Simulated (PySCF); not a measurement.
# Two runs on C4H7Ga

System: C4H7Ga.
Method of run A: TDDFT HF/def2-SVPD, vertical, gas phase, core orbitals frozen in the response (PySCF 2.14.0).

The geometry comes from this level: PBE0-D3(BJ)/def2-SVP. Text and figures count atoms from 1; the logs count them from 0 in places.

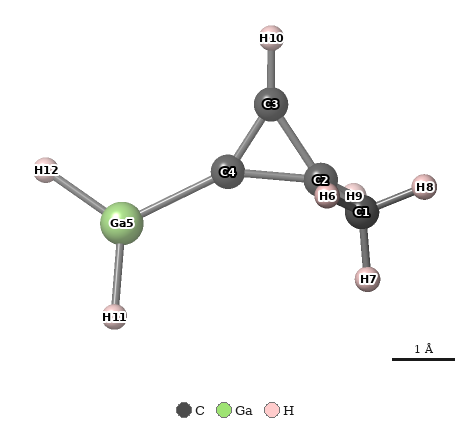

The input geometry (ball-and-stick view, seen at a tilt; atoms are numbered from 1 in the order of the input). Sticks mark near contacts. Bond lengths as drawn: C–C 1.31 to 1.53 Å, C–Ga 1.93 Å, C–H 1.09 to 1.10 Å and Ga–H 1.57 Å.

## The input, run A
```
{"job": {"kind": "uv", "xc": "HF", "basis": "def2-SVPD", "ip": true}, "charge": 0, "multiplicity": 1}
C     -1.566615     0.719057    -0.563400
C     -0.831683    -0.482800    -0.015956
C     -0.228934    -0.497092     1.335550
C      0.647979    -0.424810     0.360664
Ga     2.489810    -0.223777    -0.188065
H     -1.160772     1.653397    -0.145044
H     -1.477875     0.772587    -1.661076
H     -2.641838     0.678579    -0.321488
H     -1.203273    -1.438724    -0.421720
H     -0.415864    -0.490091     2.408664
H      2.807486     0.245220    -1.649673
H      3.621198    -0.538312     0.852277
```

The first line tells a small driver script what to run in PySCF; the rest is the geometry in Å.

Launched with:
```bash
OMP_NUM_THREADS=1 python <driver script> task.json out
```

Hardware: 1 CPU thread, shared host.

## Output (run A)
```
final grid: 95728 points
cycle   1  E = -2078.2742364308  dE =  3.751e-01  |g| = 3.876e-01  |ddm| = 4.591e+00
cycle   2  E = -2078.3285241535  dE = -5.429e-02  |g| = 1.543e-01  |ddm| = 8.361e-01
cycle   3  E = -2078.3336209346  dE = -5.097e-03  |g| = 7.463e-02  |ddm| = 4.375e-01
cycle   4  E = -2078.3346858786  dE = -1.065e-03  |g| = 5.948e-03  |ddm| = 1.483e-01
cycle   5  E = -2078.3347042889  dE = -1.841e-05  |g| = 2.530e-03  |ddm| = 2.740e-02
cycle   6  E = -2078.3347068824  dE = -2.594e-06  |g| = 6.895e-04  |ddm| = 9.336e-03
cycle   7  E = -2078.3347072203  dE = -3.379e-07  |g| = 2.724e-04  |ddm| = 3.704e-03
cycle   8  E = -2078.3347072691  dE = -4.878e-08  |g| = 1.087e-04  |ddm| = 1.166e-03
cycle   9  E = -2078.3347072819  dE = -1.279e-08  |g| = 4.858e-05  |ddm| = 6.129e-04
cycle  10  E = -2078.3347072840  dE = -2.085e-09  |g| = 1.976e-05  |ddm| = 2.119e-04
cycle  11  E = -2078.3347072844  dE = -4.475e-10  |g| = 6.210e-06  |ddm| = 1.116e-04
converged SCF energy = -2078.3347072844

Static polarisability (au): isotropic 72.696, principal 55.608 72.241 90.239

Singlet excitations
state   eV       nm        f      main configurations
  1   5.2156    237.7   0.00176   H-1->L 0.73, H-1->L+6 0.08
  2   5.3755    230.6   0.17853   H->L 0.79
  3   6.1301    202.3   0.00422   H-2->L 0.86
  4   6.8517    181.0   0.00148   H-3->L 0.51
  5   7.4319    166.8   0.02952   H->L+1 0.46, H->L+2 0.21
  6   7.5612    164.0   0.03412   H-1->L+6 0.14, H->L+1 0.13, H->L+6 0.12
  7   7.5812    163.5   0.04845   H->L+6 0.26, H-1->L+6 0.10, H->L 0.09
  8   8.2022    151.2   0.00974   H-1->L+1 0.66, H-1->L+2 0.19
  9   8.2993    149.4   0.00054   H->L+5 0.33, H->L+3 0.28, H->L+4 0.15
 10   8.5100    145.7   0.02283   H->L+3 0.28, H->L+5 0.24, H->L+7 0.10

Triplet excitations (Tamm-Dancoff, eV): 3.0089 4.7470 5.4294 6.2796
Vertical ionisation energy (delta-SCF) = 8.1220 eV
```

For run B the input was changed thus:
```diff
-"xc": "HF"
+"xc": "wB97X-D"
```

What does this change do to the results?

The total energies belong to different methods, so their difference says nothing on which is more stable or more accurate. The HOMO goes from −9.59 to −9.10 eV. The LUMO goes from 0.96 to −0.31 eV. The lowest excitation goes from 5.22 to 4.31 eV. The strongest computed line goes from 5.38 to 4.77 eV (the strongest in each run, whichever transition that is). The method changes from HF to wB97X-D. The SCF takes 12 iterations against 11.

## Output (run B)
```
coarse grid: 45440 points
cycle   1  E = -2080.9977310889  dE =  1.046e-01  |g| = 4.939e-01  |ddm| = 4.652e+00
cycle   2  E = -2081.0092712715  dE = -1.154e-02  |g| = 5.067e-01  |ddm| = 1.570e+00
cycle   3  E = -2081.0405148960  dE = -3.124e-02  |g| = 3.405e-02  |ddm| = 9.209e-01
cycle   4  E = -2081.0407713494  dE = -2.565e-04  |g| = 1.577e-02  |ddm| = 1.130e-01
cycle   5  E = -2081.0408407892  dE = -6.944e-05  |g| = 3.920e-03  |ddm| = 3.821e-02
cycle   6  E = -2081.0408446165  dE = -3.827e-06  |g| = 1.767e-03  |ddm| = 1.122e-02
final grid: 95728 points
cycle   7  E = -2081.0408714968  dE = -1.249e-06  |g| = 2.095e-03  |ddm| = 1.453e-02
cycle   8  E = -2081.0408709096  dE =  5.872e-07  |g| = 2.635e-03  |ddm| = 6.981e-03
cycle   9  E = -2081.0408725763  dE = -1.667e-06  |g| = 1.150e-04  |ddm| = 3.869e-03
cycle  10  E = -2081.0408725807  dE = -4.387e-09  |g| = 4.824e-05  |ddm| = 3.705e-04
cycle  11  E = -2081.0408725818  dE = -1.070e-09  |g| = 1.005e-05  |ddm| = 2.210e-04
cycle  12  E = -2081.0408725818  dE = -6.639e-11  |g| = 4.593e-06  |ddm| = 5.977e-05
converged SCF energy = -2081.0408725818

Static polarisability (au): isotropic 77.061, principal 57.619 75.979 97.586

Singlet excitations
state   eV       nm        f      main configurations
  1   4.3081    287.8   0.00141   H-1->L 0.91
  2   4.7695    260.0   0.12591   H->L 0.91
  3   5.1414    241.1   0.01085   H-2->L 0.93
  4   6.0245    205.8   0.00189   H-3->L 0.81
  5   6.6621    186.1   0.00759   H-1->L+2 0.69
  6   7.0338    176.3   0.03330   H->L+2 0.86
  7   7.2592    170.8   0.03594   H->L+1 0.65, H->L+3 0.23
  8   7.4886    165.6   0.02382   H-1->L+1 0.77, H-1->L+3 0.10
  9   7.5852    163.5   0.01793   H-4->L 0.49, H-1->L+2 0.09, H-5->L 0.08
 10   7.8120    158.7   0.03057   H->L+3 0.43, H->L+4 0.21

Triplet excitations (Tamm-Dancoff, eV): 3.4328 4.0434 4.8049 5.6927
Vertical ionisation energy (delta-SCF) = 9.2811 eV
Vertical electron affinity (delta-SCF) = 0.1954 eV
```

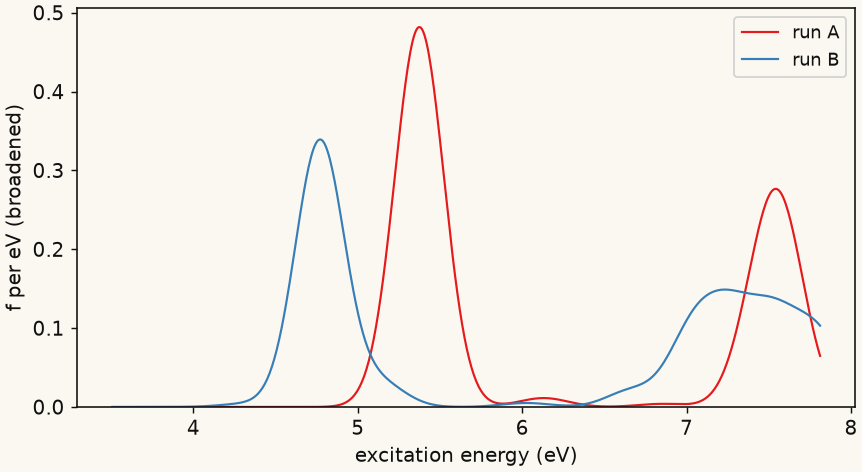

Absorption of the two runs from their computed states, each broadened by a Gaussian of 0.35 eV full width; the range ends where the shorter list of states ends.

## The two runs side by side

```tsv
quantity	run A	run B
outcome	converged	converged
total energy (hartree)	−2078.334707	−2081.040873
HOMO (eV)	−9.59	−9.10
LUMO (eV)	0.96	−0.31
dipole moment (D)	0.54	0.54
lowest excitation (eV)	5.22	4.31
SCF iterations	11	12
strongest computed line (eV)	5.38	4.77
basis functions	174	174
wall time (shared host)	29 s	2.8 min
```

For both runs: Spin–orbit coupling is left out, which matters for the heavy atoms.

Hardware for the timed runs behind this: one thread of Arm Neoverse V1. The machines were shared with other jobs.
